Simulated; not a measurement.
**C₂H₆Ga radical: geometry optimisation**

Aim: relax C₂H₆Ga radical at this level.

Program: an electronic-structure code. Level of theory: UKS PBE0-D4/def2-TZVP. These are calculated values, not measurements.

### Step 1. Where the work starts

SMILES `C[CH2][GaH]`, 9 atoms, charge 0, spin multiplicity 2.

Atoms are counted from 1 here; the program's logs count them from 0.

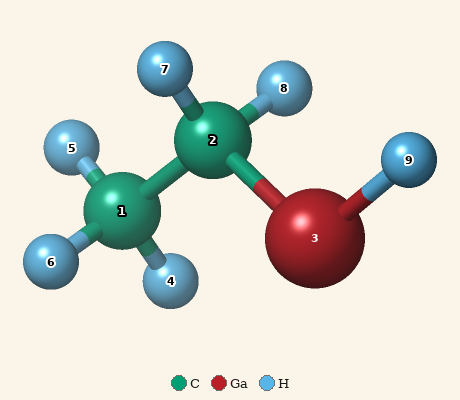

The starting geometry (carbon teal, gallium red, hydrogen blue); atoms are numbered from 1 in the order of the file.

Geometry (Å):

```xyz
9
C2H6Ga
C    -0.4956    0.5951   -0.9480
C     0.3703   -0.2365   -0.0053
Ga   -0.2196   -0.4344    1.9213
H    -1.5239    0.1864   -1.0320
H    -0.0746    0.6327   -1.9764
H    -0.5957    1.6437   -0.5992
H     1.4079    0.1635    0.0746
H     0.4803   -1.2893   -0.3560
H     0.7395   -1.3075    2.9039
```

### Step 2. Relaxation

input.yaml

```yaml
crystal:
  periodic: [false, false, false]
  atoms:
    - { symbol: C, position_ang: [-0.495642, 0.595054, -0.948039] }
    - { symbol: C, position_ang: [0.370278, -0.236502, -0.005271] }
    - { symbol: Ga, position_ang: [-0.219561, -0.434366, 1.921265] }
    - { symbol: H, position_ang: [-1.523916, 0.186366, -1.032035] }
    - { symbol: H, position_ang: [-0.074634, 0.632681, -1.976438] }
    - { symbol: H, position_ang: [-0.59567, 1.643662, -0.599168] }
    - { symbol: H, position_ang: [1.407886, 0.163515, 0.074614] }
    - { symbol: H, position_ang: [0.480279, -1.289299, -0.355967] }
    - { symbol: H, position_ang: [0.739479, -1.307511, 2.90394] }
magnetization:
  spin_polarized: true
  initial_magnetization: 1
basis:
  gaussian: { orbitals: def2-TZVP }
hamiltonian:
  xc: pbe0
  dispersion: d4
output:
  forces: true
relax:
  f_tol: 0.003
  max_steps: 120
```

Run with:

```bash
> dft run input.yaml --threads 1 --pin off --max-ram 2560MiB --backend cpu --events-out ev --progress --plain --runs-dir out
```

Log:

```text
Warning: RAYON_NUM_THREADS=1 ignored (pool sized by the plan → 1); use --threads N
The last accepted step is kept in <dir> (removed where the run ends without a failure and the disk answers)
Engine: dft, x86_64-unknown-linux-gnu
Functional definition: PBE0
  parameter a = 0.25
  parameter kappa = 0.804
  parameter beta = 0.06672455060314922
  exchange = (1 - a)*pbe_x(kappa = kappa, mu = beta*pi^2/3) + a*exact_x
  correlation = pbe_c(beta = beta)
1037 factors; their error is unknown
mean field evaluation 1: about -54530.3110 eV, gradient 4.4e1 eV
mean field evaluation 2: about -54517.9461 eV, gradient 6.3e1 eV
mean field evaluation 4: about -54539.3956 eV, gradient 3.3e0 eV
mean field evaluation 8: about -54539.4497 eV, gradient 3.6e-2 eV
mean field evaluation 16: about -54539.6263 eV, gradient 9.0e-5 eV
mean field -54539.62633290 eV, -2004.2942994476 hartree, gradient 2.5e-5 eV, S^2 0.752597; 0 other end points of the search recorded, 0 dependent functions left out
the calculation of the forces begins
reference -54539.62636567 eV, -2004.2943006520 hartree; 25, 24 occupied and 121, 122 virtual orbitals, 1037 factors
relax step   1: F+E_penalty+E_count = -54539.74545198 eV  Δ(F+E_penalty+E_count) = +0.000e0 eV  max|allowed force component| = 5.308e-1 eV/Å  Δτ_max = 0.0000 Å  (31 SCF iters, accepted)
these checks for a lower state are left out or cut short: starts, cluster_reference, orbital_swaps, neighbouring_geometries, increment
1037 factors; their error is unknown
mean field -54539.65535585 eV, -2004.2953660215 hartree, gradient 2.7e-5 eV, S^2 0.752426; 0 other end points of the search recorded, 0 dependent functions left out
the calculation of the forces begins
reference -54539.65538847 eV, -2004.2953672200 hartree; 25, 24 occupied and 121, 122 virtual orbitals, 1037 factors
relax step   2: F+E_penalty+E_count = -54539.77483495 eV  Δ(F+E_penalty+E_count) = -2.938e-2 eV  max|allowed force component| = 1.539e-1 eV/Å  Δτ_max = 0.0269 Å  (35 SCF iters, accepted)
these checks for a lower state are left out or cut short: starts, cluster_reference, orbital_swaps, neighbouring_geometries, increment
1037 factors; their error is unknown
mean field evaluation 32: about -54539.6581 eV, gradient 2.2e-5 eV
mean field -54539.65813950 eV, -2004.2954683187 hartree, gradient 2.2e-5 eV, S^2 0.752346; 0 other end points of the search recorded, 0 dependent functions left out
the calculation of the forces begins
reference -54539.65817207 eV, -2004.2954695156 hartree; 25, 24 occupied and 121, 122 virtual orbitals, 1037 factors
relax step   3: F+E_penalty+E_count = -54539.77769991 eV  Δ(F+E_penalty+E_count) = -2.865e-3 eV  max|allowed force component| = 3.402e-2 eV/Å  Δτ_max = 0.0151 Å  (35 SCF iters, accepted)
these checks for a lower state are left out or cut short: starts, cluster_reference, orbital_swaps, neighbouring_geometries, increment
1037 factors; their error is unknown
mean field -54539.65820250 eV, -2004.2954706337 hartree, gradient 2.1e-5 eV, S^2 0.752342; 0 other end points of the search recorded, 0 dependent functions left out
the calculation of the forces begins
reference -54539.65823505 eV, -2004.2954718300 hartree; 25, 24 occupied and 121, 122 virtual orbitals, 1037 factors
relax step   4: F+E_penalty+E_count = -54539.77783742 eV  Δ(F+E_penalty+E_count) = -1.375e-4 eV  max|allowed force component| = 1.463e-2 eV/Å  Δτ_max = 0.0057 Å  (36 SCF iters, accepted)
these checks for a lower state are left out or cut short: starts, cluster_reference, orbital_swaps, neighbouring_geometries, increment
1037 factors; their error is unknown
mean field -54539.65824081 eV, -2004.2954720417 hartree, gradient 2.1e-5 eV, S^2 0.752338; 0 other end points of the search recorded, 0 dependent functions left out
the calculation of the forces begins
reference -54539.65827337 eV, -2004.2954732382 hartree; 25, 24 occupied and 121, 122 virtual orbitals, 1037 factors
relax step   5: F+E_penalty+E_count = -54539.77785717 eV  Δ(F+E_penalty+E_count) = -1.974e-5 eV  max|allowed force component| = 1.999e-2 eV/Å  Δτ_max = 0.0055 Å  (35 SCF iters, accepted)
these checks for a lower state are left out or cut short: starts, cluster_reference, orbital_swaps, neighbouring_geometries, increment
1037 factors; their error is unknown
mean field -54539.65826676 eV, -2004.2954729953 hartree, gradient 1.9e-5 eV, S^2 0.752336; 0 other end points of the search recorded, 0 dependent functions left out
the calculation of the forces begins
reference -54539.65829932 eV, -2004.2954741918 hartree; 25, 24 occupied and 121, 122 virtual orbitals, 1037 factors
relax step   6: F+E_penalty+E_count = -54539.77789053 eV  Δ(F+E_penalty+E_count) = -3.336e-5 eV  max|allowed force component| = 1.590e-3 eV/Å  Δτ_max = 0.0031 Å  (28 SCF iters, accepted)
1037 factors; their error is unknown
mean field evaluation 64: about -54539.6583 eV, gradient 8.5e-3 eV
mean field -54539.65826676 eV, -2004.2954729953 hartree, gradient 2.0e-5 eV, S^2 0.752336; 1 other end points of the search recorded, 0 dependent functions left out
the calculation of the forces begins
reference -54539.65829932 eV, -2004.2954741918 hartree; 25, 24 occupied and 121, 122 virtual orbitals, 1037 factors
Total energy: -54539.77792309 eV, -2004.2998702841 hartree
Atom 0 at    -0.493032     0.588915    -0.935800 Å, force    -0.000457    -0.000213     0.001590 eV/Å
Atom 1 at     0.380773    -0.239566    -0.009395 Å, force     0.000784    -0.000106    -0.001297 eV/Å
Atom 2 at    -0.205712    -0.425883     1.895372 Å, force    -0.000437     0.000314     0.000570 eV/Å
Atom 3 at    -1.504537     0.181196    -1.006239 Å, force    -0.000241    -0.000039    -0.000266 eV/Å
Atom 4 at    -0.086326     0.628290    -1.951331 Å, force     0.000580    -0.000429     0.000085 eV/Å
Atom 5 at    -0.588967     1.619095    -0.583854 Å, force    -0.000132     0.000401    -0.000267 eV/Å
Atom 6 at     1.400132     0.163090     0.048024 Å, force    -0.000184    -0.000095    -0.000995 eV/Å
Atom 7 at     0.488032    -1.269558    -0.372939 Å, force     0.000225     0.000693    -0.000590 eV/Å
Atom 8 at     0.698135    -1.291979     2.899063 Å, force    -0.000138    -0.000526     0.001170 eV/Å
Dipole moment:     0.020588     0.035965    -0.167537 e Å
```

It took 58 s on 1 thread of Intel Xeon Platinum 8488C (Sapphire Rapids), shared host; peak memory 0.39 GiB.

Energy and force along the way:

| step | energy from step 1 (eV) | largest force component (eV/Å) |
| --- | --- | --- |
| 1 | 0.0000 | 0.5308 |
| 2 | -0.0294 | 0.1539 |
| 3 | -0.0322 | 0.0340 |
| 4 | -0.0324 | 0.0146 |
| 5 | -0.0324 | 0.0200 |
| 6 | -0.0324 | 0.0016 |

Bonds that changed most:

| bond | before (Å) | after (Å) | change (Å) |
| --- | --- | --- | --- |
| C2–Ga3 | 2.025 | 2.002 | -0.023 |
| Ga3–H9 | 1.627 | 1.605 | -0.023 |
| C2–H8 | 1.115 | 1.098 | -0.018 |
| C2–H7 | 1.115 | 1.098 | -0.017 |
| C1–H5 | 1.112 | 1.095 | -0.017 |
| C1–H4 | 1.110 | 1.093 | -0.017 |
| C1–H6 | 1.110 | 1.093 | -0.017 |
| C1–C2 | 1.526 | 1.519 | -0.007 |

### Step 3. Summary of results

| quantity | value |
| --- | --- |
| energy gained | 0.0324 eV |
| root mean square move | 0.029 Å |
| dipole moment | 0.83 D |

In words: Bond lengths: C1–C2 1.519 Å, C1–H4 1.093 Å, C1–H5 1.095 Å, C1–H6 1.093 Å, C2–Ga3 2.002 Å, C2–H7 1.098 Å, C2–H8 1.098 Å, Ga3–H9 1.605 Å. Angles: C2–C1–H4 111.6°, C2–C1–H5 111.8°, C2–C1–H6 111.6°, H4–C1–H5 107.3°, H4–C1–H6 106.9°, H5–C1–H6 107.3°, C1–C2–Ga3 117.5°, C1–C2–H7 111.5°, C1–C2–H8 111.5°, Ga3–C2–H7 104.9°, Ga3–C2–H8 104.9°, H7–C2–H8 105.7°, C2–Ga3–H9 118.7°. No frequencies were computed here.
